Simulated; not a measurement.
# Calculations on C₂H₆NSi

### Relaxation

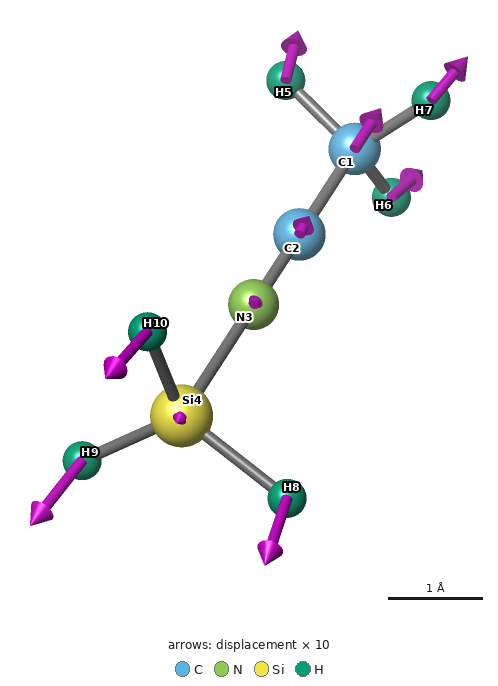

This is a relaxation of C2H6NSi (charge +1). The starting structure is drawn; purple arrows show the displacements, 10 times their true length. The two geometries are superimposed by the best rigid fit.

The picture is a ball-and-stick view, seen from a free direction.

The run was meant to prepare an end point of a later path (hydrogen shift) calculation, from a guessed geometry; whether the relaxed structure still is that end point isn't judged here.

These are results of UKS PBE-D4/def2-SVP, not measurements. (collinear spin; force threshold 0.02 eV/Å; at most 50 steps)

**Describe the change and its energy.**

The atom that moves furthest after the best rigid fit is H9 (0.10 Å). By element the largest moves are H 0.10 Å, C 0.07 Å, N 0.01 Å, Si 0.01 Å. Some distances before and after: C1–C2 1.399 → 1.436 Å, Si4–H10 1.455 → 1.490 Å, Si4–H8 1.455 → 1.490 Å, N3–Si4 1.819 → 1.845 Å. Bond angles that change, for instance: N3–Si4–H8 99.5° → 102.5°. The energy falls by 12.8 kJ/mol in 4 geometry steps. The largest force component goes from 1.2 to 0.0083 eV/Å. Cost: 20 s on 2 threads of Intel(R) Xeon(R) Platinum 8259CL CPU @ 2.50GHz (Skylake/Cascade Lake), with other jobs on the host, peak memory 0.17 GiB.

### Relaxation

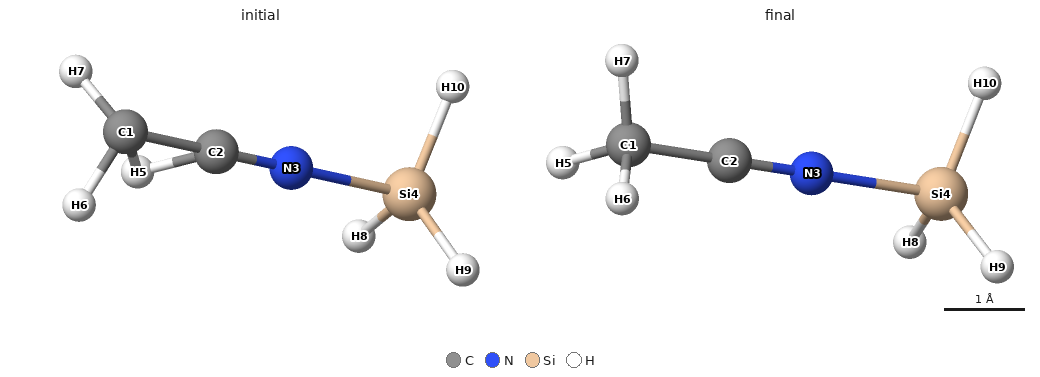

The structure of C2H6NSi (charge +1) before (left) and after (right) a relaxation, at one scale.

Style: ball-and-stick. Shown at a tilt.

The run was meant to prepare an end point of a later path (hydrogen shift) calculation, from a guessed geometry; whether the relaxed structure still is that end point isn't judged here.

Method: UKS PBE-D4/def2-SVP. Set-up: collinear spin; force threshold 0.02 eV/Å; at most 50 steps.

Q: What changed between the two?

A: The energy falls by 360.1 kJ/mol in 9 geometry steps. Largest force component: 3.8 eV/Å at the start, 0.011 eV/Å at the end. The atom that moves furthest after the best rigid fit is H5 (1.20 Å). Largest moves by element: H 1.20 Å, C 0.48 Å, N 0.18 Å, Si 0.15 Å. Some distances before and after: C2–H5 1.090 → 2.091 Å, C1–H5 1.275 → 1.111 Å, C1–C2 1.399 → 1.436 Å, Si4–H8 1.455 → 1.490 Å. Bonds break, among them: C2–H5 (1.09 → 2.09 Å). Bond angles that change, for instance: C2–C1–H5 47.8° → 109.7°, H5–C1–H6 80.2° → 109.3°, H5–C1–H7 86.3° → 109.4°.

### Path

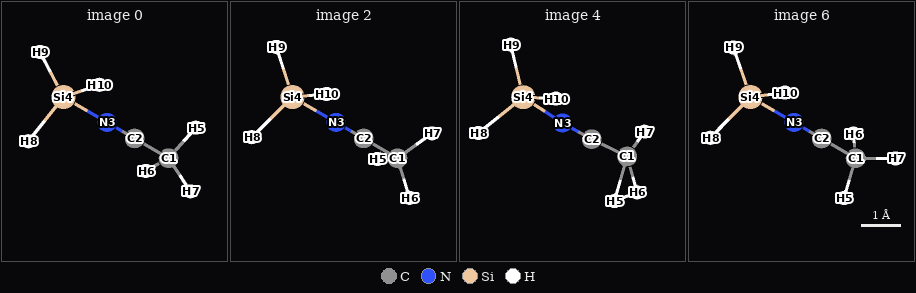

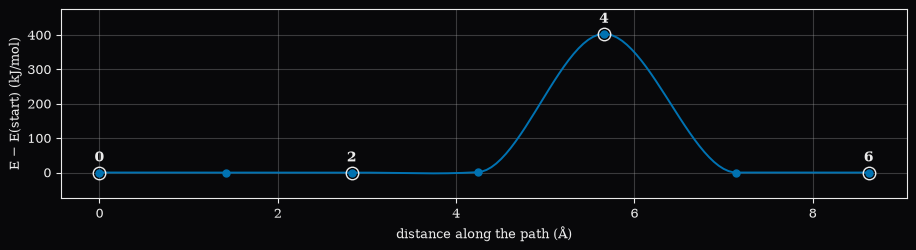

A search for the minimum-energy path of C₂H₆NSi (charge +1) by the nudged elastic band. Images are numbered from 0 (start) to 6 (end). A ball-and-stick model, seen from a free direction.

Method: UKS PBE-D4/def2-SVP. Set-up: 5 movable images; climbing image; force threshold 0.03 eV/Å; iteration limit 56; starting path through a guess of the saddle point.

Q: Describe the mechanism and the energy profile.

A: No bond forms or breaks between the ends. Bond angles that change up to the highest image, for instance: H5–C1–H6 109.3° → 46.4°, C2–C1–H6 109.6° → 141.8°. The two ends have the same energy, and the highest point, image 4, lies 403.2 kJ/mol above the start. The band is converged. At the top, the vibrational analysis gives one imaginary mode (1883i cm⁻¹), as a transition state must have.

Cost: 6.5 min on 2 threads of Intel(R) Xeon(R) Platinum 8259CL CPU @ 2.50GHz (Skylake/Cascade Lake), with other jobs on the host, peak memory 0.17 GiB.
